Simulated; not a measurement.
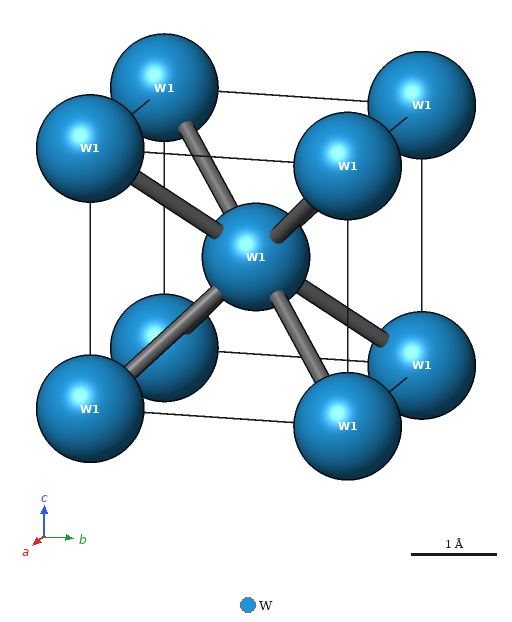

Fig. 1: The starting structure (ball-and-stick view of the cell 2 times as large as that of the calculation, set on its symmetry axes, seen slightly off an axis; atoms are numbered from 1 in the order of the input). Near neighbours in the crystal (not all of them lie inside the picture): W has 8 W at 2.73 Å.

W: geometry relaxation

The run: geometry relaxation of W (Im-3m, 1 atom in the cell). Method and program: DFT, LDA, PAW with the program's default frozen-core files, scalar-relativistic, no spin polarisation.

The structure was built on a prototype by a generator; it need not be a known phase. It belongs to a series of runs on one base structure; here: bulk cell relaxed. Figures and captions count atoms from 1; the log counts them from 0 in places.

## The program's output
```
Engine: dft, x86_64-unknown-linux-gnu
Pseudopotentials: kind: paw
Pseudopotential: W, paw, valence charge 14, recommended cutoff 420 eV (normal), W.paw
Functional definition: SPW92
  exchange = slater_x
  correlation = pw_c
Crystal: 1 atoms, lattice volume = 15.730 Å³
Basis set: ecut = 420 eV, 321 PW (Γ)
Bands: 11, of which v1, the nominal top of the filled ones, is band 7 counted from 1 (6 counted from 0)
Symmetry: 48 space group operations
Space group: Im-3m (ITA 229), of the structure as read, at distance tolerance 2.5e-5 Å
k-points: 220 of 6859
Non-local potential: W, projectors of the file, l = 0: 3, l = 1: 2, l = 2: 2, l = 3: 1
PAW form: soft (Blöchl's): semilocal exchange-correlation on the pseudo side does not see the compensation charge
PAW frozen core: W, regenerated for the run's functional, and the local potential with it (the file was generated under x = pbe(κ = 0.804, μ = 0.2195149727645171), c = pbe(β = 0.06672455060314922))
PAW one-centre angular grid: W, 590 points (default); XC on 64 Gauss nodes
Initial density: superposition of atomic densities (neutral atoms: chi_scale 0, normalization atom), corrected by the library's trained network
Initial wavefunctions: pseudopotential atomic-orbital guess
Functional: x = slater, c = lda
SCF iter   1: F=—  HF=-10129.849873 eV  |F-HF|=—  |Δ(HF+E_count)|=         —  Δρ=5.06e-3  dr2=2.87e-3  ethr=1.77e-3  ⟨swp⟩=5.0  Hψ=12732  notcnv=0
preconditioner: auto → none  [metal: Δε(μ)=0.032 eV  Ē_g=9.084 eV  σ=0.100 eV  W_gap=0.08  n_scr=0 (ndim 8)  ℏωp=22.9 eV  f_vac=0.000  D(μ)=0.41/eV (n_scr^D=0)]
SCF iter   2: F=—  HF=-10129.848706 eV  |F-HF|=—  |Δ(HF+E_count)|=   1.17e-3  Δρ=2.14e-3  dr2=2.69e-4  ethr=2.05e-5  ⟨swp⟩=1.7  Hψ=4573  notcnv=0
SCF iter   3: F=—  HF=-10129.848712 eV  |F-HF|=—  |Δ(HF+E_count)|=   6.04e-6  Δρ=5.71e-4  dr2=1.28e-5  ethr=1.92e-6  ⟨swp⟩=1.9  Hψ=2892  notcnv=0
SCF iter   4: F=—  HF=-10129.848714 eV  |F-HF|=—  |Δ(HF+E_count)|=   2.52e-6  Δρ=3.11e-5  dr2=9.96e-8  ethr=9.18e-8  ⟨swp⟩=1.2  Hψ=2556  notcnv=0
iter 5 did not close the SCF: its close was put off for the readings that it lacked (scf_convergence_deferred on its scf_iter line)
SCF iter   5: F=-10129.848714 eV  HF=-10129.848714 eV  |F-HF|=4.61e-9  |Δ(HF+E_count)|=   4.02e-8  Δρ=6.29e-6  dr2=5.35e-9  ethr=7.11e-10  ⟨swp⟩=2.0  Hψ=3921  notcnv=0
SCF iter   6: F=-10129.848714 eV  HF=-10129.848714 eV  |F-HF|=6.37e-11  |Δ(HF+E_count)|=   2.53e-9  Δρ=7.66e-7  dr2=7.61e-11  ethr=3.82e-11  ⟨swp⟩=2.0  Hψ=7363  notcnv=0
SCF 1 converged in 6 iterations: F = -10129.848714 eV  dr2 = 7.61e-11
  greatest PAW one-centre occupation: 1.000 electrons in one spin orbital (limit 2), on the W atom at site 0 (counted from 0), in its partial waves of l = 0
relax step   1: F+E_penalty+E_count = -10129.84871441 eV  Δ(F+E_penalty+E_count) = +0.000e0 eV  max|allowed force component| = 0.000e0 eV/Å  Δτ_max = 0.0000 Å  P = -6.706 GPa  Ω = 15.730 Å³  (6 SCF iters, dr2 threshold 1.00e-7 eV, accepted)
Crystal: 1 atoms, lattice volume = 14.555 Å³
Initial density: handed on by an earlier stage of this run
Initial wavefunctions: those handed on with the density
iter 1 solved again at ethr=1.89e-6 eV; its pass at ethr=3.10e-3 eV (dr2=2.65e-4 eV) is discarded
SCF iter   1: F=—  HF=-10129.801679 eV  |F-HF|=—  |Δ(HF+E_count)|=         —  Δρ=2.64e-3  dr2=2.71e-4  ethr=1.89e-6  ⟨swp⟩=2.0  Hψ=18570  notcnv=0
preconditioner: auto → none  [metal: Δε(μ)=0.040 eV  Ē_g=9.855 eV  σ=0.100 eV  W_gap=0.10  n_scr=0 (ndim 8)  ℏωp=23.8 eV  f_vac=0.000  D(μ)=0.37/eV (n_scr^D=0)]
SCF iter   2: F=—  HF=-10129.801793 eV  |F-HF|=—  |Δ(HF+E_count)|=   1.14e-4  Δρ=1.24e-3  dr2=4.46e-5  ethr=1.89e-6  ⟨swp⟩=2.9  Hψ=3822  notcnv=0
SCF iter   3: F=—  HF=-10129.801856 eV  |F-HF|=—  |Δ(HF+E_count)|=   6.32e-5  Δρ=1.78e-4  dr2=1.31e-6  ethr=3.19e-7  ⟨swp⟩=2.0  Hψ=2640  notcnv=0
SCF iter   4: F=-10129.801857 eV  HF=-10129.801857 eV  |F-HF|=4.65e-9  |Δ(HF+E_count)|=   9.46e-7  Δρ=1.35e-5  dr2=6.72e-9  ethr=7.14e-10  ⟨swp⟩=4.7  Hψ=8197  notcnv=0
SCF 2 converged in 4 iterations: F = -10129.801857 eV  dr2 = 6.72e-9
relax step   2: F+E_penalty+E_count = -10129.80185737 eV  Δ(F+E_penalty+E_count) = +4.686e-2 eV  max|allowed force component| = 0.000e0 eV/Å  Δτ_max = 0.0000 Å  P = +21.414 GPa  Ω = 14.555 Å³  energy of the carried Pulay correction = +3.014e-4 eV  (4 SCF iters, dr2 threshold 1.00e-7 eV, rejected (line search))
Crystal: 1 atoms, lattice volume = 15.433 Å³
iter 1 solved again at ethr=1.60e-6 eV; its pass at ethr=3.10e-3 eV (dr2=2.24e-4 eV) is discarded
SCF iter   1: F=—  HF=-10129.855566 eV  |F-HF|=—  |Δ(HF+E_count)|=         —  Δρ=2.00e-3  dr2=1.78e-4  ethr=1.60e-6  ⟨swp⟩=2.1  Hψ=18357  notcnv=0
preconditioner: auto → none  [metal: Δε(μ)=0.046 eV  Ē_g=9.284 eV  σ=0.100 eV  W_gap=0.12  n_scr=0 (ndim 8)  ℏωp=23.2 eV  f_vac=0.000  D(μ)=0.40/eV (n_scr^D=0)]
SCF iter   2: F=—  HF=-10129.855626 eV  |F-HF|=—  |Δ(HF+E_count)|=   6.08e-5  Δρ=9.31e-4  dr2=2.73e-5  ethr=1.27e-6  ⟨swp⟩=2.5  Hψ=3824  notcnv=0
SCF iter   3: F=—  HF=-10129.855662 eV  |F-HF|=—  |Δ(HF+E_count)|=   3.56e-5  Δρ=1.52e-4  dr2=9.90e-7  ethr=1.95e-7  ⟨swp⟩=2.0  Hψ=2640  notcnv=0
SCF iter   4: F=—  HF=-10129.855664 eV  |F-HF|=—  |Δ(HF+E_count)|=   1.61e-6  Δρ=9.73e-6  dr2=3.61e-9  ethr=7.07e-9  ⟨swp⟩=2.8  Hψ=3802  notcnv=0
SCF iter   5: F=—  HF=-10129.855664 eV  |F-HF|=—  |Δ(HF+E_count)|=   2.38e-9  Δρ=4.26e-7  dr2=2.93e-11  ethr=2.58e-11  ⟨swp⟩=2.3  Hψ=3862  notcnv=0
SCF iter   6: F=-10129.855664 eV  HF=-10129.855664 eV  |F-HF|=5.46e-12  |Δ(HF+E_count)|=  1.82e-11  Δρ=2.37e-8  dr2=6.61e-14  ethr=1.00e-12  ⟨swp⟩=5.9  Hψ=9272  notcnv=0
SCF 3 converged in 6 iterations: F = -10129.855664 eV  dr2 = 6.61e-14
relax step   3: F+E_penalty+E_count = -10129.85566369 eV  Δ(F+E_penalty+E_count) = -6.949e-3 eV  max|allowed force component| = 0.000e0 eV/Å  Δτ_max = 0.0000 Å  P = -0.609 GPa  Ω = 15.433 Å³  energy of the carried Pulay correction = +7.405e-5 eV  (6 SCF iters, accepted)
Crystal: 1 atoms, lattice volume = 15.404 Å³
iter 1 solved again at ethr=4.27e-9 eV; its pass at ethr=3.10e-3 eV (dr2=5.98e-7 eV) is discarded
SCF iter   1: F=—  HF=-10129.855724 eV  |F-HF|=—  |Δ(HF+E_count)|=         —  Δρ=6.39e-5  dr2=1.66e-7  ethr=4.27e-9  ⟨swp⟩=2.3  Hψ=16201  notcnv=0
preconditioner: auto → none  [metal: Δε(μ)=0.045 eV  Ē_g=9.300 eV  σ=0.100 eV  W_gap=0.11  n_scr=0 (ndim 8)  ℏωp=23.2 eV  f_vac=0.000  D(μ)=0.40/eV (n_scr^D=0)]
SCF iter   2: F=-10129.855724 eV  HF=-10129.855724 eV  |F-HF|=3.38e-8  |Δ(HF+E_count)|=   6.52e-8  Δρ=3.03e-5  dr2=2.99e-8  ethr=7.14e-10  ⟨swp⟩=2.2  Hψ=8585  notcnv=0
SCF 4 converged in 2 iterations: F = -10129.855724 eV  dr2 = 2.99e-8
relax step   4: F+E_penalty+E_count = -10129.85572447 eV  Δ(F+E_penalty+E_count) = -6.078e-5 eV  max|allowed force component| = 0.000e0 eV/Å  Δτ_max = 0.0000 Å  P = +0.021 GPa  Ω = 15.404 Å³  energy of the carried Pulay correction = +8.138e-5 eV  (2 SCF iters, dr2 threshold 1.00e-7 eV, accepted)
Initial wavefunctions: pseudopotential atomic-orbital guess (no wavefunctions were taken with the density)
iter 1 solved again at ethr=5.53e-8 eV; its pass at ethr=3.10e-3 eV (dr2=7.74e-6 eV) is discarded
SCF iter   1: F=—  HF=-10129.855646 eV  |F-HF|=—  |Δ(HF+E_count)|=         —  Δρ=2.94e-5  dr2=3.45e-8  ethr=5.53e-8  ⟨swp⟩=3.0  Hψ=19589  notcnv=0
SCF iter   2: F=—  HF=-10129.855646 eV  |F-HF|=—  |Δ(HF+E_count)|=   2.72e-7  Δρ=1.34e-5  dr2=6.59e-9  ethr=2.47e-10  ⟨swp⟩=2.2  Hψ=3665  notcnv=0
SCF iter   3: F=—  HF=-10129.855646 eV  |F-HF|=—  |Δ(HF+E_count)|=   1.10e-8  Δρ=1.06e-6  dr2=8.87e-11  ethr=4.70e-11  ⟨swp⟩=2.6  Hψ=3142  notcnv=0
SCF iter   4: F=-10129.855646 eV  HF=-10129.855646 eV  |F-HF|=3.64e-12  |Δ(HF+E_count)|=  6.73e-11  Δρ=2.48e-7  dr2=2.28e-12  ethr=1.00e-12  ⟨swp⟩=6.0  Hψ=9654  notcnv=0
SCF 5 converged in 4 iterations: F = -10129.855646 eV  dr2 = 2.28e-12
relax step   5: F+E_penalty+E_count = -10129.85564615 eV  Δ(F+E_penalty+E_count) = +7.833e-5 eV  max|allowed force component| = 0.000e0 eV/Å  Δτ_max = 0.0000 Å  P = +0.020 GPa  Ω = 15.404 Å³  stress off target by 2.00e-2 GPa  SCF on the basis re-selected at this cell (its energy is not comparable with the rows above)  (4 SCF iters)
```

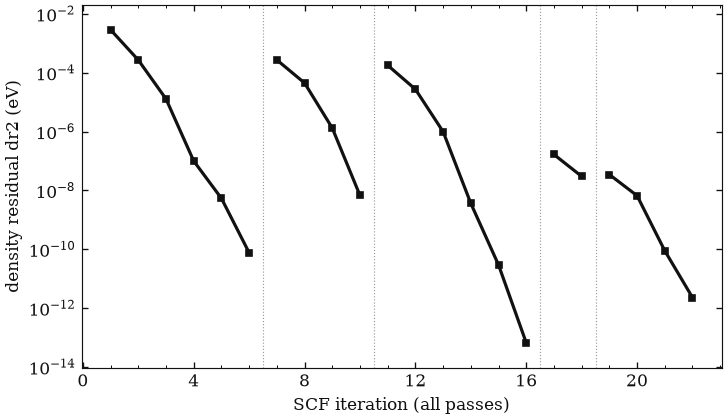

Fig. 2: Convergence of the self-consistent field: density residual dr2 against the SCF iteration. The dotted lines part the SCF passes of the relaxation: geometry steps, rejected trials and re-solves on a re-selected basis. The 5 passes take 2 to 6 iterations each, 22 in all.

```
basis re-selected at this cell: Δ(F+E_penalty+E_count) = +7.833e-5 eV, ΔP = -0.001 GPa vs the last step (what re-selecting the basis moved, of the pressure what is left beyond the Pulay correction that the steps carried, after the strain that the cell walked since its last selection, with what the two solves' SCF thresholds leave and, on support functions, any second-order correction that the steps lacked; it is no measure of the basis error at this ecutwfc). This SCF's stress stands 2.00e-2 GPa from its target on what of the cell is left free (relax.cell.stress_tol is 5.00e-2 GPa) and its largest allowed force component is 0.00e0 eV/Å (relax.f_tol is 5.00e-3 eV/Å): within both
SCF converged after 4 iterations
Free energy (F): -10129.855646 eV
Harris-Foulkes:  -10129.855646 eV  (|F-HF|=3.64e-12)
Internal energy: -10129.841824 eV  (E = F + TS)
E sigma→0 (E₀):  -10129.848735 eV
Entropy (-TS):   -0.013822 eV (-13.822 meV/atom)
Fermi energy:    22.992235 eV
--- Per-component energies (eV) ---
  E_band       = -76.075729
  E_kinetic    = 452.082627
  E_local      = -585.440787  (includes V_loc(G=0)·N_el)
  E_nonlocal   = 6.384028
  E_hartree    = 210.453138
  E_xc         = -265.663847
  E_vxc        = -239.733600  (∫ρ·V_xc dr)
  E_paw        = -8309.737321  (= ΣΔE_a)
  E_vpaw       = -130.274213  (= ΣTr[D̂ρ^β])
  E_aug_tail   = -0.000070  (compensation charges beyond the density's cutoff)
  E_ewald      = -1638.202744
  E_core_change = 0.283153  (= ΣΔE_core)
  E_smearing   = -0.013822  (= −TS)
  E_closure    = 0.000000  (closes the sum)
  Σ components = -10129.855646   (vs F -10129.855646, Δ=0.00e0)
--- Forces (eV/Å), atoms counted from 1 ---
  atom   1  W     -0.00000000    -0.00000000    -0.00000000
  max |Σ_I F_I| component: 1.97e-31 eV/Å
--- Stress (GPa, compression-positive) ---
        0.020008      -0.000000       0.000000
        0.000000       0.020008      -0.000000
       -0.000000      -0.000000       0.020008
  P = ⅓ Tr σ = 0.0200 GPa (0.200 kbar)
--- Relaxed structure (4 steps of the walk, 3 accepted, 1 SCFs on fresh bases) ---
  F+E_penalty+E_count = -10129.85564615 eV   max|allowed force component| = 0.000e0 eV/Å   (the final SCF, on the basis selected at the relaxed cell)
  cell:  # Å, volume = 15.4039 Å³
    - [-1.5674371881824065, 1.5674371881824065, 1.5674371881824065]
    - [1.5674371881824065, -1.5674371881824065, 1.5674371881824065]
    - [1.5674371881824065, 1.5674371881824065, -1.5674371881824065]
  atoms:
    - { symbol: W, position: [0.0, 0.0, 0.0] }
```

## Trajectory as extended XYZ (Å, eV, eV/Å), 5 frames, from step=1 to step=5
```
1
Lattice="-1.5784 1.5784 1.5784 1.5784 -1.5784 1.5784 1.5784 1.5784 -1.5784" Properties=species:S:1:pos:R:3:forces:R:3 step=1 energy=-10129.84871 pressure_GPa=-6.71
W     0.0000    0.0000    0.0000    0.0000   0.0000   0.0000
1
Lattice="-1.5381 1.5381 1.5381 1.5381 -1.5381 1.5381 1.5381 1.5381 -1.5381" Properties=species:S:1:pos:R:3:forces:R:3 step=2 energy=-10129.80186 pressure_GPa=21.41 accepted=F
W     0.0000    0.0000    0.0000    0.0000   0.0000   0.0000
1
Lattice="-1.5684 1.5684 1.5684 1.5684 -1.5684 1.5684 1.5684 1.5684 -1.5684" Properties=species:S:1:pos:R:3:forces:R:3 step=3 energy=-10129.85566 pressure_GPa=-0.61
W     0.0000    0.0000    0.0000    0.0000   0.0000   0.0000
1
Lattice="-1.5674 1.5674 1.5674 1.5674 -1.5674 1.5674 1.5674 1.5674 -1.5674" Properties=species:S:1:pos:R:3:forces:R:3 step=4 energy=-10129.85572 pressure_GPa=0.02
W     0.0000    0.0000    0.0000    0.0000   0.0000   0.0000
1
Lattice="-1.5674 1.5674 1.5674 1.5674 -1.5674 1.5674 1.5674 1.5674 -1.5674" Properties=species:S:1:pos:R:3:forces:R:3 step=5 energy=-10129.85565 pressure_GPa=0.02
W     0.0000    0.0000    0.0000    0.0000   0.0000   0.0000
```

This output came from the following input.

## Input file
```yaml
crystal:
  lattice:
    - [-1.5784212184, 1.5784212184, 1.5784212184]
    - [1.5784212184, -1.5784212184, 1.5784212184]
    - [1.5784212184, 1.5784212184, -1.5784212184]
  atoms:
    - { symbol: W, position: [0.0, 0.0, 0.0] }
kpoints:
  mp_grid: { grid: [19, 19, 19] }
scf:
  occupations: { method: fermi_dirac, width: 0.1 }
hamiltonian:
  xc: lda
  pseudopotentials: { kind: paw }
output:
  forces: true
  stress: true
relax:
  f_tol: 0.005
  max_steps: 40
  cell: {}
```

Launched with:
```bash
dft run input.yaml --threads 2 --pin off --max-ram 4096MiB --backend cpu --events-out ev --progress --plain --runs-dir out
```

## Results in brief

| quantity | value |
| --- | --- |
| outcome | converged |
| space group (tolerance 0.01 Å) | Im-3m (229) |
| electrons treated | 14 |
| free energy | −10129.8556 eV |
| Fermi energy | 22.992 eV |
| pressure | 0.02 GPa |
| final volume | 15.40 Å³ |
| largest force (length of the vector) at the end | under 0.001 eV/Å |
| final cell | a = 2.715 Å, b = 2.715 Å, c = 2.715 Å, α = 109.47°, β = 109.47°, γ = 109.47° |
| hardware | 2 threads of Intel Xeon (Sapphire Rapids), 64 GiB of memory available, shared host |
| wall time | 3.3 s (CPU time 5.9 s) |
| peak memory | 0.38 GiB |

## Remarks

Spin–orbit coupling is left out, which matters for W.
